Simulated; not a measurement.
# From contact to tunnelling in a linear Bi-P chain, part 2 of 4

How fast does the current decay across a gap in a linear Bi-P chain?

DFT PBE, plane waves, PAW; relaxation of a chain's period (the session's first sound run).

So far. Step 2 (The relaxed wire): The cell's length comes to 5.059 Å with no moment.

**3. Bands of the perfect wire**

This step: DFT PBE, plane waves, PAW; channels and complex bands of a perfect chain.

At the relaxed period the Bloch states of the perfect chain are found at each energy: those that move forward count the open channels, and those that decay describe how a disturbance dies away inside the wire itself. An energy step of 0.035 eV is under the 0.039 eV that the program asks for its thermal average at 300 K.

input.yaml

```yaml
crystal:
  lattice:
    - [7.5, 0.0, 0.0]
    - [0.0, 7.5, 0.0]
    - [0.0, 0.0, 5.0586115688]
  atoms:
    - { symbol: Bi, position: [0.5, 0.5, 0.0] }
    - { symbol: P, position: [0.5, 0.5, 0.5] }
kpoints:
  mp_grid: { grid: [1, 1, 16] }
scf:
  occupations: { method: fermi_dirac, width: 0.05 }
hamiltonian:
  xc: pbe
output:
  transmission:
    e_range: [-2, 2]
    de: 0.035
    kmesh: [1, 1]
    reduced_basis: true
    leads: [[0, 0]]
```

The run is started by

```sh
$ dft run input.yaml --threads 4 --pin off --max-ram 8192MiB --backend cpu --events-out ev --progress --plain --runs-dir out
```

Numbers of over 12 decimals in the logs are rounded to 6 here.

The program printed:

```text
[...]
Crystal: 2 atoms, lattice volume = 284.547 Å³
Basis set: ecut = 420 eV, 5577 PW (Γ)
Bands: 14, of which v1, the nominal top of the filled ones, is band 10 counted from 1 (9 counted from 0)
Symmetry: 16 space group operations
[...]
k-points: 9 of 16
[...]
SCF iter   1: F=—  HF=-13149.635607 eV  |F-HF|=—  |Δ(HF+E_count)|=         —  Δρ=1.78e-3  dr2=1.26e-2  ethr=1.77e-3  ⟨swp⟩=6.9  Hψ=803  notcnv=0
[...]
SCF iter   6: F=-13149.635929 eV  HF=-13149.635929 eV  |F-HF|=5.44e-9  |Δ(HF+E_count)|=   3.60e-7  Δρ=1.13e-6  dr2=5.11e-9  ethr=5.00e-10  ⟨swp⟩=6.0  Hψ=485  notcnv=0
SCF 1 converged in 6 iterations: F = -13149.635929 eV  dr2 = 5.11e-9
[...]
transmission: 7 of 42 steps passed
transmission: 14 of 42 steps passed
[...]
transmission: 42 of 42 steps passed
SCF converged after 6 iterations
Free energy (F): -13149.635929 eV
[...]
Internal energy: -13149.619117 eV  (E = F + TS)
E sigma→0 (E₀):  -13149.627523 eV
Entropy (-TS):   -0.016812 eV (-8.406 meV/atom)
Fermi energy:    -2.253490 eV
[...]
--- Band table (eV; the first three rows and the last of 9) ---
  k-point 0: bands = [... 6 lower, -8.7542, -6.7459, -4.1911, -4.1911, -0.0840, -0.0840, 1.0118, 2.6072]
  k-point 1: bands = [... 6 lower, -9.0059, -6.4440, -4.1672, -4.1672, -0.1694, -0.1694, 1.0341, 2.6295]
  k-point 2: bands = [... 6 lower, -9.5291, -5.7706, -4.0955, -4.0955, -0.4034, -0.4034, 1.1009, 2.6963]
  k-point 8: bands = [... 6 lower, -12.1432, -2.8757, -2.8757, -2.5396, -2.5396, -0.4822, 0.7935, 2.4684]
--- Transmission ---
  basis      : 497 plane waves across, 7 finite elements along
  points     : 1, standing for a mesh of 1 x 1
  filling    : by the input's occupations and mesh, since the crystals that have channels conduct as metals do. If one of these is a semiconductor, that mesh has misplaced its level
  energies   : 115 from -2.000000 to 1.990000 eV about the Fermi level, 0.035000 eV apart; the leads are filled to 0.000000 eV, and channels, transmission and decay are at -0.005000 eV
  crystal 0  : Bi1P1, at the sites [0, 0], period 5.0586 Å: whole cells are its period
    offset         : up to 0.0000 Å between an atom of the period and one for which it stands
    filled         : 17.5 meV over the level at which it is neutral
    channels       : 3.000000e0 a spin
    conductance    : 4.1323e14 S/m² at 300 K; may be off by some 0.0 % by where its bands' edges are placed, 0.0 % from the distance to neutral
```

Wall time 8.7 s (4 threads of Intel Xeon 6975P-C (Granite Rapids), shared host); peak memory 0.61 GiB; 30 s of CPU time.

Reading the cycles: dr2 is the Hartree energy of the density residual (eV), the measure of convergence; HF is the Harris–Foulkes estimate of the energy, which meets the free energy F at convergence.

Numbers from this step:

- energy at zero smearing: -13149.6275 eV
- channels at the energy nearest the Fermi level, one spin: 3
- conductance of the lead as this run defines it: 3.000 G₀
- band gap: 0 eV

The open channels of the lead, one spin by energy, zero at the Fermi level:

```csv
energy (eV),"open channels of the lead, one spin"
-2.000,1
-1.790,3
-1.615,3
-1.405,3
-1.195,3
-0.985,3
-0.810,3
-0.600,1
-0.390,1
-0.215,3
-0.005,3
0.205,3
0.415,3
0.590,3
0.800,3
1.010,3
1.185,3
1.395,3
1.605,3
1.815,2
```

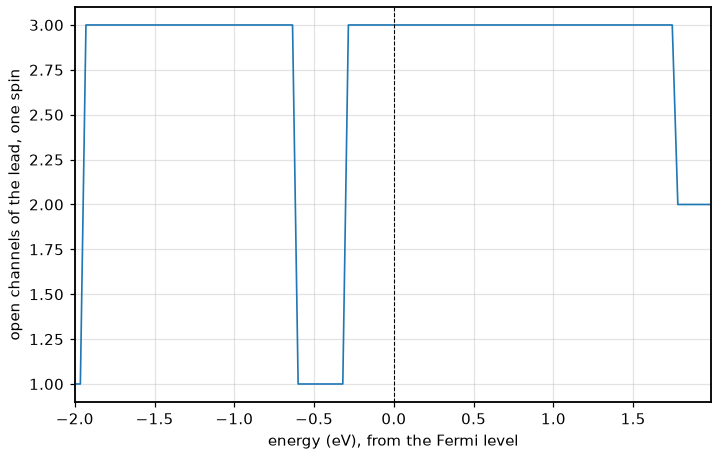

Open channels of the lead, one spin against energy.

The slowest values at each energy, most degenerate partners merged, listed up to 1.5 1/Å. The Im kz of the slowest decaying states by energy, zero at the Fermi level:

```csv
energy (eV),decay 1 (Å⁻¹),decay 2 (Å⁻¹),decay 3 (Å⁻¹),decay 4 (Å⁻¹)
-2.0000,0.125,1.20,1.36,1.47
-1.7550,1.17,1.34,1.45,1.49
-1.5100,1.14,1.31,1.43,1.47
-1.2650,1.11,1.29,1.41,1.44
-0.9850,1.08,1.26,1.38,1.41
-0.7400,1.04,1.23,1.36,1.39
-0.4950,0.0364,1.01,1.20,1.34
-0.2500,0.978,1.18,1.31,1.34
-0.0050,0.943,1.15,1.29,1.31
0.2400,0.907,1.12,1.26,1.28
0.4850,0.869,1.09,1.24,1.26
0.7650,0.824,1.05,1.21,1.23
1.0100,0.783,1.02,1.18,1.20
1.2550,0.739,0.987,1.16,1.17
1.5000,0.692,0.953,1.13,1.14
1.7450,0.642,0.918,1.10,1.11
```

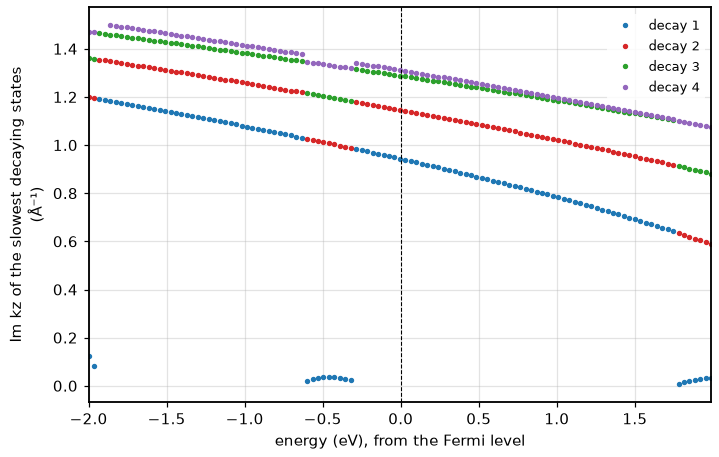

Im kz of the slowest decaying states, plotted against energy.

By hand: the program gives 4.1323 × 10^14 S/m² over the cell's cross-section of 56.25 Å² = 5.625 × 10^-19 m², so one cell conducts 2.324 × 10^-4 S. Divided by G0 = 2e²/h = 7.748 × 10^-5 S this is 3.00 G0, a resistance of 4.30 kΩ.

At the computed energy nearest the Fermi level there are 3 channels a spin, and the thermal average gives 3.00 G₀.

**4. Transmission between the leads, stretch of the bond -0.2 Å**

This step: DFT PBE, plane waves, PAW; transmission of a junction in a chain.

System of this step: linear Bi-P chain. The cell holds 12 atoms: 6 Bi and 6 P. Cell: a = 7.500 Å, b = 7.500 Å, c = 30.152 Å, α = 90.0°, β = 90.0°, γ = 90.0°. Vacuum lies along a and b. The structure's axis is c.

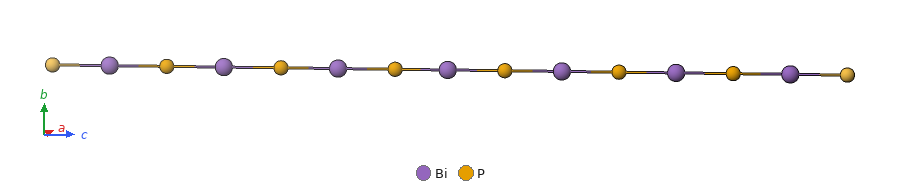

The cell of this step (bismuth purple, phosphorus orange). Some periodic images of atoms are drawn too.

The cell is now read as a scatterer between two semi-infinite leads, named by two sites one period apart. The scattering states in its self-consistent potential are matched to the leads' states at each energy. One point across is taken, as for a wire in vacuum.

input.yaml

```yaml
crystal:
  lattice:
    - [7.5, 0.0, 0.0]
    - [0.0, 7.5, 0.0]
    - [0.0, 0.0, 30.1516694125]
  atoms:
    - { symbol: Bi, position: [0.5, 0.5, 0.0] }
    - { symbol: P, position: [0.5, 0.5, 0.083886094] }
    - { symbol: Bi, position: [0.5, 0.5, 0.167772189] }
    - { symbol: P, position: [0.5, 0.5, 0.251658283] }
    - { symbol: Bi, position: [0.5, 0.5, 0.335544377] }
    - { symbol: P, position: [0.5, 0.5, 0.419430472] }
    - { symbol: Bi, position: [0.5, 0.5, 0.496683434] }
    - { symbol: P, position: [0.5, 0.5, 0.580569528] }
    - { symbol: Bi, position: [0.5, 0.5, 0.664455623] }
    - { symbol: P, position: [0.5, 0.5, 0.748341717] }
    - { symbol: Bi, position: [0.5, 0.5, 0.832227811] }
    - { symbol: P, position: [0.5, 0.5, 0.916113906] }
kpoints:
  mp_grid: { grid: [1, 1, 4] }
scf:
  occupations: { method: fermi_dirac, width: 0.05 }
hamiltonian:
  xc: pbe
output:
  transmission:
    e_range: [-2, 2]
    de: 0.035
    kmesh: [1, 1]
    reduced_basis: true
    leads: [[10, 0]]
  dos: { projected: true, e_range: [-4, 3] }
  write_potential: true
  write_density: true
  volumetric_format: npy
```

The program printed:

```text
[...]
Crystal: 12 atoms, lattice volume = 1696.031 Å³
Basis set: ecut = 420 eV, 33213 PW (Γ)
Bands: 72, of which v1, the nominal top of the filled ones, is band 60 counted from 1 (59 counted from 0)
Symmetry: 8 space group operations
[...]
k-points: 3 of 4 (time reversal used)
[...]
SCF iter   1: F=—  HF=-78897.708267 eV  |F-HF|=—  |Δ(HF+E_count)|=         —  Δρ=1.52e-3  dr2=1.06e-1  ethr=1.77e-3  ⟨swp⟩=7.0  Hψ=923  notcnv=0
[...]
SCF iter   8: F=-78897.721770 eV  HF=-78897.721770 eV  |F-HF|=3.54e-9  |Δ(HF+E_count)|=   3.05e-8  Δρ=6.87e-7  dr2=1.56e-8  ethr=8.33e-11  ⟨swp⟩=7.7  Hψ=762  notcnv=0
SCF 1 converged in 8 iterations: F = -78897.721770 eV  dr2 = 1.56e-8
[...]
transmission: 38 of 228 steps passed
transmission: 76 of 228 steps passed
[...]
transmission: 228 of 228 steps passed
WARN: The output density's exchange-correlation potential varies sharply where the density is thin. Do not read a vacuum level from v_tot or v_xc, or from such a field of the output density. On a cell that repeats whose density bears no net charge and no dipole along the vacuum's axis use v_es (v_loc + v_h of the components); under efield.dipole_correction with no amplitude use v_es + v_field, which holds any externa [...]
SCF converged after 8 iterations
Free energy (F): -78897.721770 eV
[...]
Internal energy: -78897.649008 eV  (E = F + TS)
E sigma→0 (E₀):  -78897.685389 eV
Entropy (-TS):   -0.072761 eV (-6.063 meV/atom)
Fermi energy:    -2.195642 eV
[...]
--- Band table (eV) ---
  k-point 0: bands = [... 56 lower, -2.8429, -2.6840, -2.5452, -2.5037, -2.5037, -1.6518, -1.6518, -1.5761, ... 8 higher]
  k-point 1: bands = [... 56 lower, -2.9542, -2.9542, -2.3762, -2.3762, -1.9388, -1.8860, -1.8860, -1.3368, ... 8 higher]
  k-point 2: bands = [... 56 lower, -3.1028, -3.1028, -2.1682, -2.1682, -2.1196, -2.1196, -1.3440, -1.1849, ... 8 higher]
--- Transmission ---
  basis      : 497 plane waves across, 38 finite elements along
  points     : 1, standing for a mesh of 1 x 1
[...]
crystal 0  : P1Bi1, at the sites [10, 0], period 5.0586 Å, over 30.35 Å; its Hamiltonian steps by up to 25.8 meV: too much for a lead, lay more layers or, if its atoms are ordered, name the step of that order
[...]
filled         : 16.2 meV over the level at which it is neutral
    channels       : 3.000000e0 a spin
[...]
junction   : crystal 0 to crystal 0, 1.96 to 27.06 Å
    transmission   : 2.928057e0 a spin
    error estimate : 5.862953e-4 a spin from the reduction of the transverse basis, at the most 7.282985e-3 at -1.755000 eV
    conductance    : 4.0323e14 S/m² at 300 K (4.0322e14 on every other energy)
    error estimate : 0.0 % from the energy spacing and 0.0 % from band edges of the leads and from resonances (wavevectors taken as independent; lower de), 0.0 % from the reduction of the transverse basis, 0.1 % from the steps of its leads' Hamiltonians or their offsets (lay more layers), 0.0 % from the distance to neutral
    resistance     : 6.0052e-5 Ω µm² beyond half of each lead's own
```

Elapsed: 25 s, on 4 threads; peak memory 1.9 GiB; 91 s of CPU time.

This step gave:

```
energy at zero smearing                                      : -78897.6854 eV
transmission at the energy nearest the Fermi level, one spin : 2.928
step of the lead's Hamiltonian                               : 25.8 meV
conductance of the junction                                  : 2.927 G₀
```

The transmission, one spin by energy, zero at the Fermi level:

```csv
energy (eV),"transmission, one spin"
-2.0000,0.972
-1.7550,2.19
-1.5100,2.58
-1.2650,2.69
-0.9850,2.73
-0.7400,2.79
-0.4950,0.974
-0.2500,2.88
-0.0400,2.93
-0.0050,2.93
0.2400,2.91
0.4850,2.89
0.7650,2.87
1.0100,2.86
1.2550,2.85
1.5000,2.81
1.7450,2.61
```

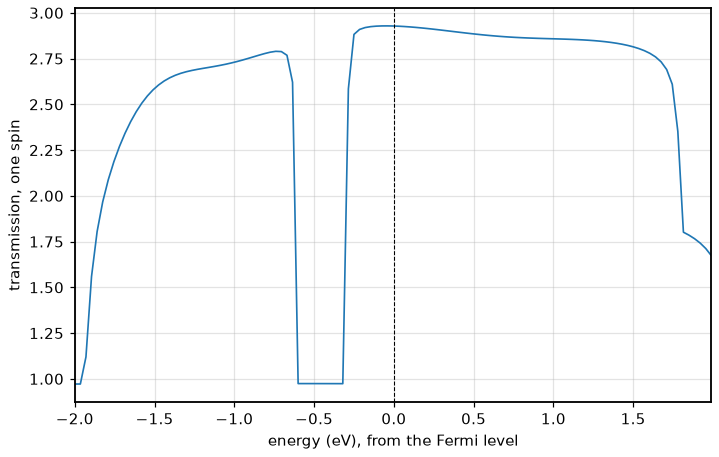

Transmission, one spin, plotted against energy.

The open channels of the lead, one spin by energy, zero at the Fermi level:

```csv
energy (eV),"open channels of the lead, one spin"
-2.000,1
-1.790,3
-1.615,3
-1.405,3
-1.195,3
-0.985,3
-0.810,3
-0.600,1
-0.390,1
-0.215,3
-0.005,3
0.205,3
0.415,3
0.590,3
0.800,3
1.010,3
1.185,3
1.395,3
1.605,3
1.815,2
```

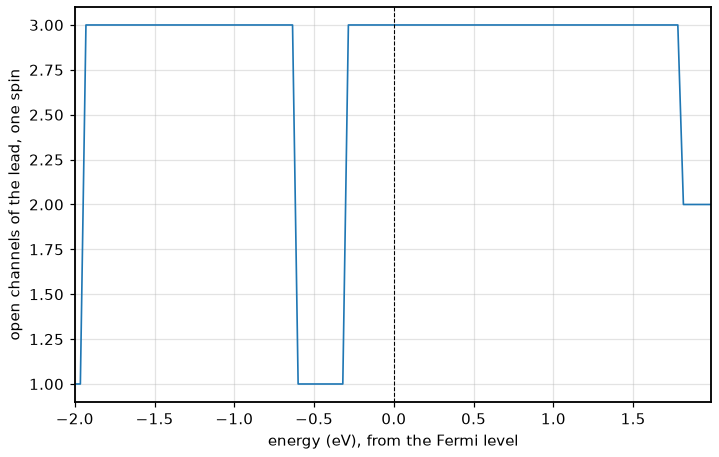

Open channels of the lead, one spin against energy.

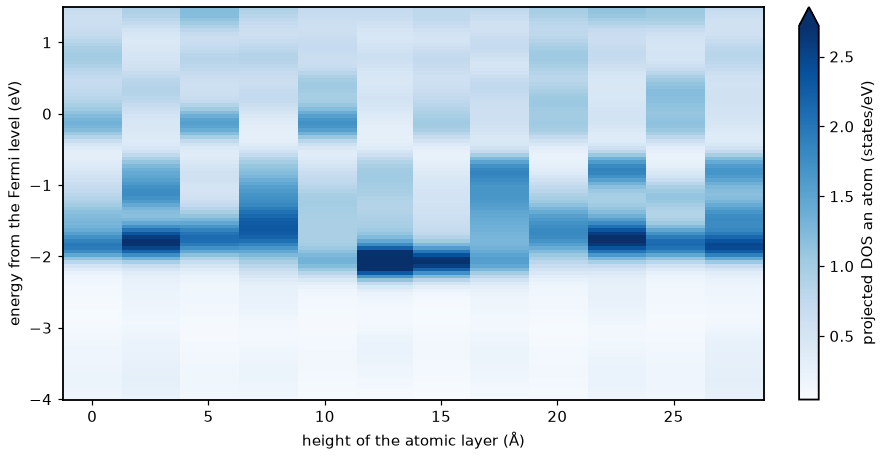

Projected DOS an atom over height of the atomic layer and energy from the Fermi level. Layers: Bi P Bi P Bi P Bi P Bi P Bi P (hydrogen named only where alone); broadened by a Gaussian of 0.15 eV, since few k-points sample the long cell.

By hand: the program gives 4.0323 × 10^14 S/m² over the cell's cross-section of 56.25 Å² = 5.625 × 10^-19 m², so one cell conducts 2.268 × 10^-4 S. Divided by G0 = 2e²/h = 7.748 × 10^-5 S this is 2.93 G0, a resistance of 4.41 kΩ.

The conductance is 2.93 G₀, with 3 channels a spin open in the lead. The lead's Hamiltonian steps by 25.8 meV, which the program calls too much for a lead.

**5. The open system, stretch of the bond 0.3 Å**

The bond is now opened by 0.3 Å, the other bonds kept.

The cell differs from the one that the last finished run ended in (c 30.152 → 30.652 Å).

input.yaml, the sections that differ from step 4:

```yaml
crystal:
  lattice:
    - [7.5, 0.0, 0.0]
    - [0.0, 7.5, 0.0]
    - [0.0, 0.0, 30.6516694125]
  atoms:
    - { symbol: Bi, position: [0.5, 0.5, 0.0] }
    - { symbol: P, position: [0.5, 0.5, 0.082517717] }
    - { symbol: Bi, position: [0.5, 0.5, 0.165035434] }
    - { symbol: P, position: [0.5, 0.5, 0.247553151] }
    - { symbol: Bi, position: [0.5, 0.5, 0.330070868] }
    - { symbol: P, position: [0.5, 0.5, 0.412588585] }
    - { symbol: Bi, position: [0.5, 0.5, 0.504893698] }
    - { symbol: P, position: [0.5, 0.5, 0.587411415] }
    - { symbol: Bi, position: [0.5, 0.5, 0.669929132] }
    - { symbol: P, position: [0.5, 0.5, 0.752446849] }
    - { symbol: Bi, position: [0.5, 0.5, 0.834964566] }
    - { symbol: P, position: [0.5, 0.5, 0.917482283] }
# kpoints, scf, hamiltonian, output: as in step 4
```

The program printed:

```text
[...]
Crystal: 12 atoms, lattice volume = 1724.156 Å³
Basis set: ecut = 420 eV, 33767 PW (Γ)
Bands: 72, of which v1, the nominal top of the filled ones, is band 60 counted from 1 (59 counted from 0)
Symmetry: 8 space group operations
[...]
k-points: 3 of 4 (time reversal used)
[...]
SCF iter   1: F=—  HF=-78897.649070 eV  |F-HF|=—  |Δ(HF+E_count)|=         —  Δρ=1.86e-3  dr2=3.26e-1  ethr=1.77e-3  ⟨swp⟩=7.3  Hψ=918  notcnv=0
[...]
SCF iter   8: F=-78897.645247 eV  HF=-78897.645247 eV  |F-HF|=1.56e-8  |Δ(HF+E_count)|=   8.17e-8  Δρ=8.97e-7  dr2=3.85e-8  ethr=8.33e-11  ⟨swp⟩=6.7  Hψ=734  notcnv=0
SCF 1 converged in 8 iterations: F = -78897.645247 eV  dr2 = 3.85e-8
[...]
transmission: 39 of 234 steps passed
transmission: 78 of 234 steps passed
[...]
transmission: 234 of 234 steps passed
[...]
SCF converged after 8 iterations
Free energy (F): -78897.645247 eV
[...]
Internal energy: -78897.554759 eV  (E = F + TS)
E sigma→0 (E₀):  -78897.600003 eV
Entropy (-TS):   -0.090488 eV (-7.541 meV/atom)
Fermi energy:    -2.262013 eV
[...]
--- Band table (eV) ---
  k-point 0: bands = [... 56 lower, -2.8626, -2.8626, -2.7104, -2.5288, -2.5288, -1.7501, -1.7501, -1.6313, ... 8 higher]
  k-point 1: bands = [... 56 lower, -2.9621, -2.9621, -2.4125, -2.4125, -2.1680, -1.9499, -1.9499, -1.4279, ... 8 higher]
  k-point 2: bands = [... 56 lower, -3.0829, -3.0829, -2.2337, -2.2337, -2.1523, -2.1523, -1.6312, -1.4105, ... 8 higher]
--- Transmission ---
  basis      : 497 plane waves across, 39 finite elements along
  points     : 1, standing for a mesh of 1 x 1
[...]
filled         : 32.8 meV over the level at which it is neutral
    channels       : 3.000000e0 a spin
[...]
junction   : crystal 0 to crystal 0, 1.96 to 27.56 Å
    transmission   : 2.793723e0 a spin
[...]
conductance    : 3.8457e14 S/m² at 300 K (3.8455e14 on every other energy)
[...]
resistance     : 1.8040e-4 Ω µm² beyond half of each lead's own
```

The job ended after 26 s (4 threads; peak memory 1.9 GiB).

Numbers from this step:

| Quantity | Value |
| --- | --- |
| energy at zero smearing | -78897.6000 eV |
| transmission at the energy nearest the Fermi level, one spin | 2.794 |
| step of the lead's Hamiltonian | 39 meV |
| conductance of the junction | 2.792 G₀ |

Table of transmission, one spin by energy, zero at the Fermi level:

```csv
energy (eV),"transmission, one spin"
-2.0000,0.923
-1.7550,1.65
-1.5100,2.07
-1.2650,2.31
-0.9850,2.36
-0.7400,2.42
-0.4950,0.935
-0.2500,2.66
-0.0050,2.79
0.2400,2.76
0.4850,2.70
0.7650,2.66
1.0100,2.66
1.2550,2.64
1.5000,2.58
1.7450,2.17
```

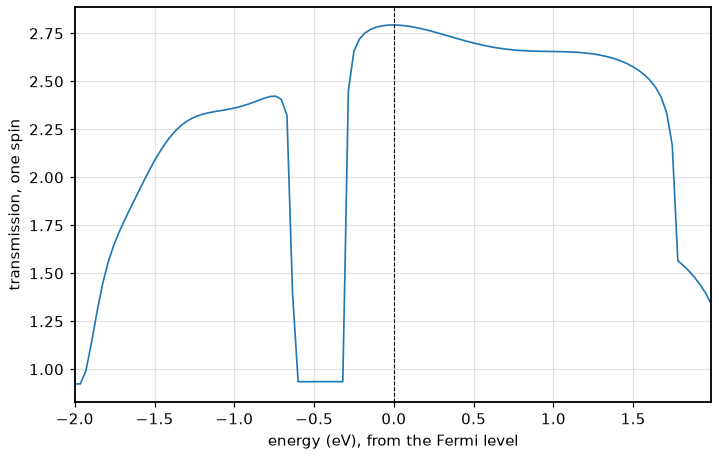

Transmission, one spin against energy.

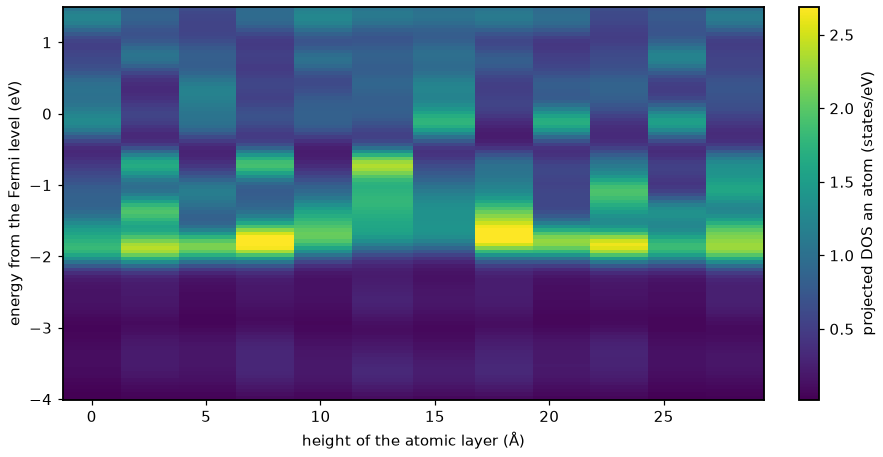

Projected DOS an atom over height of the atomic layer and energy from the Fermi level. Layers: Bi P Bi P Bi P Bi P Bi P Bi P (hydrogen named only where alone); broadened by a Gaussian of 0.15 eV, since few k-points sample the long cell.

The conductance is 2.79 G₀, with 3 channels a spin open in the lead. The conductance is 0.95 times that of the last run that gave one. The lead's Hamiltonian steps by 39.0 meV, which the program calls too much for a lead.

(Continued in part 3 of 4.)

[Logs are printed without paths, hosts, clocks, repeated set-up lines and the standing remarks that a program may print on its own settings, such as how far it seeks lower states.]

[Hosts, paths, dates, database ids (printed as entryN), source tags and the programs' standing remarks are cut or masked in the printed files.]
